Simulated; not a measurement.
**YbPb: a line through a two-coordinate scan**

One line of a two-coordinate grid on YbPb (P4/mmm, No. 123; 2 atoms in the cell): amplitude of mode 5 (77 cm⁻¹) is varied, at amplitude of mode 4 (77 cm⁻¹) = −0.166 Å.

Method: DFT PBEsol, scalar-relativistic, plane waves, PAW.

### Step 1. The starting structure

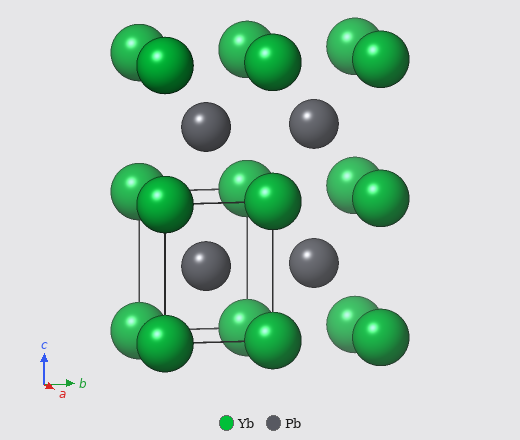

The starting structure, seen slightly off an axis (ytterbium green, lead dark grey). 1×2×2 cells are drawn. Atoms on the faces are drawn again on the opposite ones.

As a file:

```cif
data_structure
_symmetry_space_group_name_H-M 'P 1'
_symmetry_Int_Tables_number 1
_cell_length_a 3.5143
_cell_length_b 3.5143
_cell_length_c 4.4380
_cell_angle_alpha 90.000
_cell_angle_beta 90.000
_cell_angle_gamma 90.000
_cell_volume 54.81
loop_
_atom_site_label
_atom_site_type_symbol
_atom_site_fract_x
_atom_site_fract_y
_atom_site_fract_z
_atom_site_occupancy
Yb1 Yb 0.00000 0.00000 0.00000 1
Pb1 Pb 0.50000 0.50000 0.50000 1
```

This cell was relaxed beforehand with the same method: volume 27.41 Å³/atom, gap on the mesh none (metal).

### Step 2. What is varied

The energy is mapped over two normal modes frozen in (zone-centre modes of the cell shown).

First coordinate, amplitude of mode 4 (77 cm⁻¹), largest displacement: 11 values from −0.208 Å. Second coordinate, amplitude of mode 5 (77 cm⁻¹), largest displacement: 11 values from −0.208 Å.

Nothing else is relaxed (the cell and all other modes fixed). Energies count from the relaxed high-symmetry cell. Points are written as (first, second).

The modes come from a phonon run on the reference cell, made beforehand.

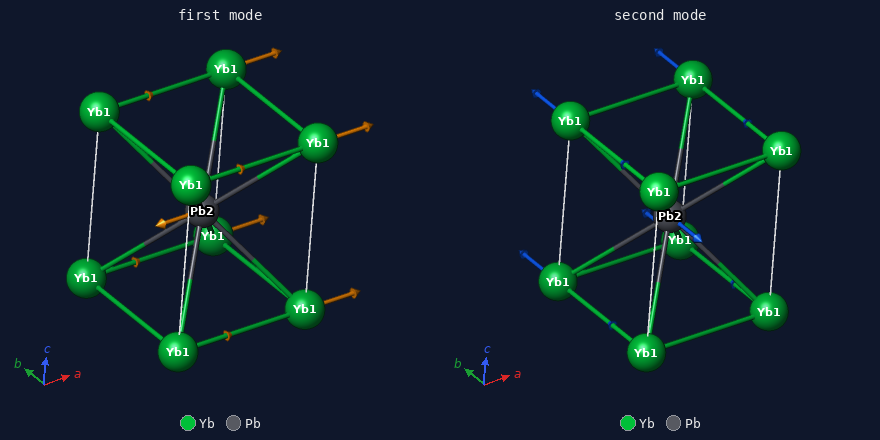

The reference structure; its two panels give the patterns of the first and the second mode as arrows.

The patterns, per unit of each coordinate (Å):

```
atom      x1     y1     z1     x2      y2     z2
 Yb1   1.000  0.000  0.000  0.000   1.000  0.000
 Pb2  -0.835  0.000  0.000  0.000  -0.835  0.000
```

### Step 3. The run at (−0.166 Å, −0.166 Å)

File input.yaml:

```yaml
crystal:
  lattice:
    - [3.5143060426, 0.0, 0.0]
    - [0.0, 3.5143060426, 0.0]
    - [0.0, 0.0, 4.4379985738]
  atoms:
    - { symbol: Yb, position: [-0.0473493196, -0.0473493196, 0.0] }
    - { symbol: Pb, position: [0.5395452514, 0.5395452514, 0.5] }
basis:
  ecutwfc: 420
kpoints:
  mp_grid: { grid: [12, 12, 10] }
hamiltonian:
  xc: pbesol
scf:
  occupations: { method: gaussian, width: 0.15 }
output:
  forces: true
  stress: true
  eigenvalues: true
```

Run with:

```sh
$ dft run input.yaml --threads 2 --pin off --max-ram 5120MiB --backend cpu --events-out ev --progress --plain --runs-dir out
```

Standard output, shortened:

```text
Warning: RAYON_NUM_THREADS=2 ignored (pool sized by the plan → 2); use --threads N
[...]
Pseudopotentials: kind: paw
Pseudopotential: Yb, paw, valence charge 24, recommended cutoff 420 eV (normal), Yb.paw
Pseudopotential: Pb, paw, valence charge 14, recommended cutoff 420 eV (normal), Pb.paw
Functional definition: PBEsol
[...]
Crystal: 2 atoms, lattice volume = 54.811 Å³
Basis set: ecut = 420 eV, 1035 PW (Γ), exchange–correlation on 48×48×60 points (8 copies of the dense FFT grid, shifted against one another)
Bands: 23, of which v1, the nominal top of the filled ones, is band 19 counted from 1 (18 counted from 0)
Symmetry: 4 space group operations
Space group: Amm2 (ITA 38), of the structure as read, at distance tolerance 3.8e-5 Å
k-points: 258 of 1440 (time reversal used)
[...]
SCF iter   1: F=—  HF=-25432.318323 eV  |F-HF|=—  |Δ(HF+E_count)|=         —  Δρ=3.42e-3  dr2=4.79e-3  ethr=1.77e-3  ⟨swp⟩=5.6  Hψ=26369  notcnv=0
[...]
SCF iter   8: F=-25432.314609 eV  HF=-25432.314609 eV  |F-HF|=3.31e-8  |Δ(HF+E_count)|=   1.05e-7  Δρ=4.90e-6  dr2=1.22e-8  ethr=1.95e-10  ⟨swp⟩=6.2  Hψ=29345  notcnv=0
[...]
SCF converged after 8 iterations
Free energy (F): -25432.314609 eV
[...]
E sigma→0 (E₀):  -25432.305767 eV
Entropy (-TS):   -0.017685 eV (-8.842 meV/atom)
Fermi energy:    13.222072 eV
[...]
--- Forces (eV/Å), atoms counted from 1 ---
  atom   1  Yb     0.72558163     0.72558163    -0.00000000
  atom   2  Pb    -0.72557445    -0.72557445     0.00000000
[...]
--- Stress (GPa, compression-positive) ---
        0.973032       1.635886       0.000000
        1.635886       0.973032       0.000000
        0.000000       0.000000       3.335260
  P = ⅓ Tr σ = 1.7604 GPa (17.604 kbar)
--- Band table (eV; the first three rows and the last of 258) ---
  k-point 0: bands = ["-38.3473", "-10.7513", "-10.6145", "-10.5866", "-3.5892", "-3.4327", "-3.3603", "-3.3271", "-3.3229", "2.6921", "12.3869", "12.5395", "12.7413", "12.7832", "12.7889", "12.8056", "12.8094", "12.8308", "13.2952", "13.6915", "16.5552", "17.3481", "17.5794"]
[...]
```

Run time: 16 s. Hardware: 2 threads of Arm Neoverse V2, shared host; peak memory 0.58 GiB.

On the map this point reads 207 meV.

### Step 4. Grid point (−0.166 Å, −0.125 Å)

input.yaml, as its differences from that of step 3:

```diff
@@ -6,4 +6,4 @@
   atoms:
-    - { symbol: Yb, position: [-0.0473493196, -0.0473493196, 0.0] }
-    - { symbol: Pb, position: [0.5395452514, 0.5395452514, 0.5] }
+    - { symbol: Yb, position: [-0.0473493196, -0.0355119897, 0.0] }
+    - { symbol: Pb, position: [0.5395452514, 0.5296589385, 0.5] }
 basis:
```

Run with:

```sh
$ dft run input.yaml --threads 2 --pin off --max-ram 5120MiB --backend cpu --events-out ev --progress --plain --runs-dir out
```

Standard output, shortened:

```text
Warning: RAYON_NUM_THREADS=2 ignored (pool sized by the plan → 2); use --threads N
[...]
[... 4 set-up lines as earlier in the session ...]
[...]
Crystal: 2 atoms, lattice volume = 54.811 Å³
Basis set: ecut = 420 eV, 1035 PW (Γ), exchange–correlation on 48×48×60 points (8 copies of the dense FFT grid, shifted against one another)
Bands: 23, of which v1, the nominal top of the filled ones, is band 19 counted from 1 (18 counted from 0)
Symmetry: 2 space group operations
Space group: Pm (ITA 6), of the structure as read, at distance tolerance 3.8e-5 Å
k-points: 444 of 1440 (time reversal used)
[...]
SCF iter   1: F=—  HF=-25432.367210 eV  |F-HF|=—  |Δ(HF+E_count)|=         —  Δρ=3.79e-3  dr2=6.44e-3  ethr=1.77e-3  ⟨swp⟩=5.7  Hψ=45656  notcnv=0
[...]
SCF iter   8: F=-25432.363304 eV  HF=-25432.363304 eV  |F-HF|=4.65e-9  |Δ(HF+E_count)|=   3.67e-8  Δρ=3.65e-6  dr2=6.17e-9  ethr=9.30e-11  ⟨swp⟩=5.8  Hψ=48298  notcnv=0
[...]
SCF converged after 8 iterations
Free energy (F): -25432.363304 eV
[...]
E sigma→0 (E₀):  -25432.354532 eV
Entropy (-TS):   -0.017544 eV (-8.772 meV/atom)
Fermi energy:    13.233610 eV
[...]
--- Forces (eV/Å), atoms counted from 1 ---
  atom   1  Yb     0.67809143     0.54922913    -0.00000000
  atom   2  Pb    -0.67808270    -0.54922186     0.00000000
[...]
--- Stress (GPa, compression-positive) ---
        0.618729       1.238459       0.000000
        1.238459       0.915967       0.000000
        0.000000       0.000000       2.527986
  P = ⅓ Tr σ = 1.3542 GPa (13.542 kbar)
--- Band table (eV; the first three rows and the last of 444) ---
  k-point 0: bands = ["-38.3390", "-10.7364", "-10.6029", "-10.5818", "-3.5785", "-3.4187", "-3.3442", "-3.3175", "-3.3132", "2.6994", "12.3937", "12.5771", "12.7538", "12.7938", "12.8006", "12.8156", "12.8213", "12.8398", "13.3082", "13.7564", "16.5823", "17.1836", "17.5402"]
[...]
```

Run time: 28 s. Hardware: 2 threads of Arm Neoverse V2, shared host; peak memory 0.76 GiB.

That is 158 meV from the zero.

### Step 5. Grid point (−0.166 Å, −0.083 Å)

input.yaml, as its differences from that of step 4:

```diff
@@ -6,4 +6,4 @@
   atoms:
-    - { symbol: Yb, position: [-0.0473493196, -0.0355119897, 0.0] }
-    - { symbol: Pb, position: [0.5395452514, 0.5296589385, 0.5] }
+    - { symbol: Yb, position: [-0.0473493196, -0.0236746598, 0.0] }
+    - { symbol: Pb, position: [0.5395452514, 0.5197726257, 0.5] }
 basis:
```

Run with:

```sh
$ dft run input.yaml --threads 2 --pin off --max-ram 5120MiB --backend cpu --events-out ev --progress --plain --runs-dir out
```

Standard output, shortened:

```text
Warning: RAYON_NUM_THREADS=2 ignored (pool sized by the plan → 2); use --threads N
[...]
[... 4 set-up lines as earlier in the session ...]
[...]
Crystal: 2 atoms, lattice volume = 54.811 Å³
Basis set: ecut = 420 eV, 1035 PW (Γ), exchange–correlation on 48×48×60 points (8 copies of the dense FFT grid, shifted against one another)
Bands: 23, of which v1, the nominal top of the filled ones, is band 19 counted from 1 (18 counted from 0)
[... 2 set-up lines as earlier in the session ...]
k-points: 444 of 1440 (time reversal used)
[...]
SCF iter   1: F=—  HF=-25432.402477 eV  |F-HF|=—  |Δ(HF+E_count)|=         —  Δρ=4.12e-3  dr2=8.05e-3  ethr=1.77e-3  ⟨swp⟩=5.6  Hψ=45658  notcnv=0
[...]
SCF iter   8: F=-25432.398359 eV  HF=-25432.398359 eV  |F-HF|=5.64e-9  |Δ(HF+E_count)|=   3.73e-8  Δρ=3.80e-6  dr2=5.13e-9  ethr=7.83e-11  ⟨swp⟩=5.8  Hψ=48353  notcnv=0
[...]
SCF converged after 8 iterations
Free energy (F): -25432.398359 eV
[...]
E sigma→0 (E₀):  -25432.389639 eV
Entropy (-TS):   -0.017440 eV (-8.720 meV/atom)
Fermi energy:    13.242317 eV
[...]
--- Forces (eV/Å), atoms counted from 1 ---
  atom   1  Yb     0.64381462     0.36853841    -0.00000000
  atom   2  Pb    -0.64380635    -0.36853352     0.00000000
[...]
--- Stress (GPa, compression-positive) ---
        0.366664       0.831213       0.000000
        0.831213       0.866393       0.000000
        0.000000       0.000000       1.951537
  P = ⅓ Tr σ = 1.0615 GPa (10.615 kbar)
--- Band table (eV; the first three rows and the last of 444) ---
  k-point 0: bands = ["-38.3329", "-10.7255", "-10.5933", "-10.5791", "-3.5708", "-3.4085", "-3.3322", "-3.3108", "-3.3062", "2.7045", "12.3987", "12.6059", "12.7632", "12.8019", "12.8091", "12.8201", "12.8302", "12.8481", "13.3183", "13.8104", "16.6189", "17.0194", "17.5345"]
[...]
```

It took 27 s on 2 threads of Arm Neoverse V2, shared host; peak memory 0.76 GiB.

Energy on the map's scale: 123 meV.

### Step 6. Point (−0.166 Å, −0.042 Å)

input.yaml, as its differences from that of step 5:

```diff
@@ -6,4 +6,4 @@
   atoms:
-    - { symbol: Yb, position: [-0.0473493196, -0.0236746598, 0.0] }
-    - { symbol: Pb, position: [0.5395452514, 0.5197726257, 0.5] }
+    - { symbol: Yb, position: [-0.0473493196, -0.0118373299, 0.0] }
+    - { symbol: Pb, position: [0.5395452514, 0.5098863128, 0.5] }
 basis:
```

Run with:

```sh
$ dft run input.yaml --threads 2 --pin off --max-ram 5120MiB --backend cpu --events-out ev --progress --plain --runs-dir out
```

Standard output, shortened:

```text
Warning: RAYON_NUM_THREADS=2 ignored (pool sized by the plan → 2); use --threads N
[...]
[... 4 set-up lines as earlier in the session ...]
[...]
Crystal: 2 atoms, lattice volume = 54.811 Å³
Basis set: ecut = 420 eV, 1035 PW (Γ), exchange–correlation on 48×48×60 points (8 copies of the dense FFT grid, shifted against one another)
Bands: 23, of which v1, the nominal top of the filled ones, is band 19 counted from 1 (18 counted from 0)
[... 2 set-up lines as earlier in the session ...]
k-points: 444 of 1440 (time reversal used)
[...]
SCF iter   1: F=—  HF=-25432.423797 eV  |F-HF|=—  |Δ(HF+E_count)|=         —  Δρ=4.34e-3  dr2=9.22e-3  ethr=1.77e-3  ⟨swp⟩=5.6  Hψ=45597  notcnv=0
[...]
SCF iter   8: F=-25432.419502 eV  HF=-25432.419502 eV  |F-HF|=3.49e-9  |Δ(HF+E_count)|=   3.59e-8  Δρ=3.29e-6  dr2=4.23e-9  ethr=7.60e-11  ⟨swp⟩=5.8  Hψ=48250  notcnv=0
[...]
SCF converged after 8 iterations
Free energy (F): -25432.419502 eV
[...]
E sigma→0 (E₀):  -25432.410815 eV
Entropy (-TS):   -0.017374 eV (-8.687 meV/atom)
Fermi energy:    13.247708 eV
[...]
--- Forces (eV/Å), atoms counted from 1 ---
  atom   1  Yb     0.62312064     0.18498626    -0.00000000
  atom   2  Pb    -0.62311303    -0.18498381     0.00000000
[...]
--- Stress (GPa, compression-positive) ---
        0.215961       0.417284       0.000000
        0.417284       0.832478       0.000000
        0.000000       0.000000       1.606514
  P = ⅓ Tr σ = 0.8850 GPa (8.850 kbar)
--- Band table (eV; the first three rows and the last of 444) ---
  k-point 0: bands = ["-38.3290", "-10.7188", "-10.5862", "-10.5786", "-3.5662", "-3.4023", "-3.3248", "-3.3069", "-3.3020", "2.7076", "12.4018", "12.6242", "12.7691", "12.8072", "12.8139", "12.8214", "12.8356", "12.8539", "13.3246", "13.8464", "16.6665", "16.8883", "17.5346"]
[...]
```

Wall time 28 s (2 threads of Arm Neoverse V2, shared host); peak memory 0.76 GiB.

Energy on the map's scale: 102 meV.

### Step 7. Point (−0.166 Å, 0.000 Å)

input.yaml, as its differences from that of step 6:

```diff
@@ -6,4 +6,4 @@
   atoms:
-    - { symbol: Yb, position: [-0.0473493196, -0.0118373299, 0.0] }
-    - { symbol: Pb, position: [0.5395452514, 0.5098863128, 0.5] }
+    - { symbol: Yb, position: [-0.0473493196, 0.0, 0.0] }
+    - { symbol: Pb, position: [0.5395452514, 0.5, 0.5] }
 basis:
```

Run with:

```sh
$ dft run input.yaml --threads 2 --pin off --max-ram 5120MiB --backend cpu --events-out ev --progress --plain --runs-dir out
```

Standard output, shortened:

```text
Warning: RAYON_NUM_THREADS=2 ignored (pool sized by the plan → 2); use --threads N
[...]
[... 4 set-up lines as earlier in the session ...]
[...]
Crystal: 2 atoms, lattice volume = 54.811 Å³
Basis set: ecut = 420 eV, 1035 PW (Γ), exchange–correlation on 48×48×60 points (8 copies of the dense FFT grid, shifted against one another)
Bands: 23, of which v1, the nominal top of the filled ones, is band 19 counted from 1 (18 counted from 0)
[... 1 set-up line as earlier in the session ...]
Space group: Pmm2 (ITA 25), of the structure as read, at distance tolerance 3.8e-5 Å
k-points: 294 of 1440 (time reversal used)
[...]
SCF iter   1: F=—  HF=-25432.430885 eV  |F-HF|=—  |Δ(HF+E_count)|=         —  Δρ=4.42e-3  dr2=9.64e-3  ethr=1.77e-3  ⟨swp⟩=5.6  Hψ=30088  notcnv=0
[...]
SCF iter   8: F=-25432.426568 eV  HF=-25432.426568 eV  |F-HF|=2.59e-9  |Δ(HF+E_count)|=   3.55e-8  Δρ=2.97e-6  dr2=3.88e-9  ethr=7.58e-11  ⟨swp⟩=5.7  Hψ=31433  notcnv=0
[...]
SCF converged after 8 iterations
Free energy (F): -25432.426568 eV
[...]
E sigma→0 (E₀):  -25432.417892 eV
Entropy (-TS):   -0.017352 eV (-8.676 meV/atom)
Fermi energy:    13.249530 eV
[...]
--- Forces (eV/Å), atoms counted from 1 ---
  atom   1  Yb     0.61620283     0.00000000    -0.00000000
  atom   2  Pb    -0.61619546     0.00000000     0.00000000
[...]
--- Stress (GPa, compression-positive) ---
        0.165802       0.000000       0.000000
        0.000000       0.820406       0.000000
        0.000000       0.000000       1.491721
  P = ⅓ Tr σ = 0.8260 GPa (8.260 kbar)
--- Band table (eV; the first three rows and the last of 294) ---
  k-point 0: bands = ["-38.3278", "-10.7165", "-10.5826", "-10.5796", "-3.5646", "-3.4002", "-3.3223", "-3.3057", "-3.3006", "2.7087", "12.4028", "12.6306", "12.7711", "12.8091", "12.8152", "12.8216", "12.8375", "12.8559", "13.3268", "13.8591", "16.7030", "16.8229", "17.5350"]
[...]
```

Wall time 18 s (2 threads of Arm Neoverse V2, shared host); peak memory 0.61 GiB.

On the map this point reads 95 meV.

### Step 8. What came out

| amplitude of mode 5 (77 cm⁻¹), largest displacement (Å) | step | energy (meV) | slope (meV per Å) | pressure (GPa) | largest force on an atom (eV/Å) |
| --- | --- | --- | --- | --- | --- |
| −0.208 | – | 269 | −1644 | 2.28 | 1.19 |
| −0.166 | 3 | 207 | −1332 | 1.76 | 1.03 |
| −0.125 | 4 | 158 | −1008 | 1.35 | 0.87 |
| −0.083 | 5 | 123 | −676 | 1.06 | 0.74 |
| −0.042 | 6 | 102 | −339 | 0.89 | 0.65 |
| 0.000 | 7 | 95 | 0 | 0.83 | 0.62 |
| 0.042 | – | 102 | 339 | 0.89 | 0.65 |
| 0.083 | – | 123 | 676 | 1.06 | 0.74 |
| 0.125 | – | 158 | 1008 | 1.35 | 0.87 |
| 0.166 | – | 207 | 1332 | 1.76 | 1.03 |
| 0.208 | – | 269 | 1644 | 2.28 | 1.19 |

Energies count from the relaxed high-symmetry cell. Rows without a step come from runs not printed here or follow by symmetry. Slopes come from the forces and the stress, not from differences of energies.

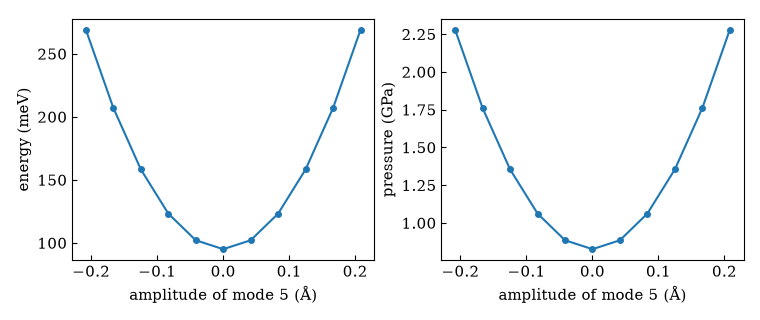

Energy and pressure along the line.

Along the line the energy is lowest at 0.000 Å, 95 meV from the zero. A fit to energies and slopes at the lowest point and its two neighbours puts the minimum at 0.0000 Å, with a curvature of about 8200 meV per Å². The highest point, at −0.208 Å, lies 174 meV above the lowest. This is one cut through a surface in two coordinates; the map's lowest point lies off it. These runs have no spin-orbit coupling; with Pb, Yb it would split and shift bands.
